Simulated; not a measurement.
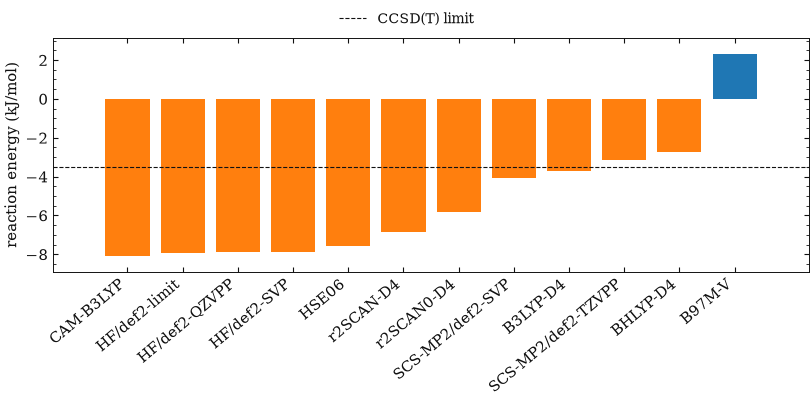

Electronic reaction energy of CH₈SeSi₂ ([SiH3]C[SiH2][SeH]) + AlNH₄ ([NH2][AlH2]) → CH₈AlNSi ([NH2][AlH][CH2][SiH3]) + SiH₄Se ([SiH3][SeH]) (SMILES in brackets) at several levels (functionals in def2-TZVPP unless a basis is named), isolated molecules at PBE0-D4 triple-zeta geometries, minima by their frequencies, no zero-point or thermal terms. The line is frozen-core CCSD(T) at the basis limit (MP2 extrapolated from triple and quadruple zeta, plus CCSD(T) less MP2 in a smaller set). No dispersion term is added to CAM-B3LYP and HSE06. The distance of HF/def2-SVP, SCS-MP2/def2-SVP and SCS-MP2/def2-TZVPP to the limit includes basis error.

> Which level comes closest to the line (CCSD(T) limit), and which misses most?

Closest B3LYP-D4 (−3.7 kJ/mol), against −3.5 kJ/mol; farthest B97M-V (2.3 kJ/mol).

> Give the values.

```csv
level,kJ/mol,less CCSD(T) limit
CAM-B3LYP,−8.1,−4.6
HF/def2-limit,−7.9,−4.4
HF/def2-QZVPP,−7.9,−4.4
HF/def2-SVP,−7.9,−4.3
HSE06,−7.6,−4.0
r2SCAN-D4,−6.8,−3.3
r2SCAN0-D4,−5.8,−2.3
SCS-MP2/def2-SVP,−4.1,−0.6
B3LYP-D4,−3.7,−0.2
SCS-MP2/def2-TZVPP,−3.2,0.4
BHLYP-D4,−2.7,0.8
B97M-V,2.3,5.8
CCSD(T) limit,−3.5,0.0
```

Known limits of this run: no scalar relativity up to krypton; outer-core shells are correlated without core-valence functions, which makes the correlated values less sure; one conformer of each flexible molecule.
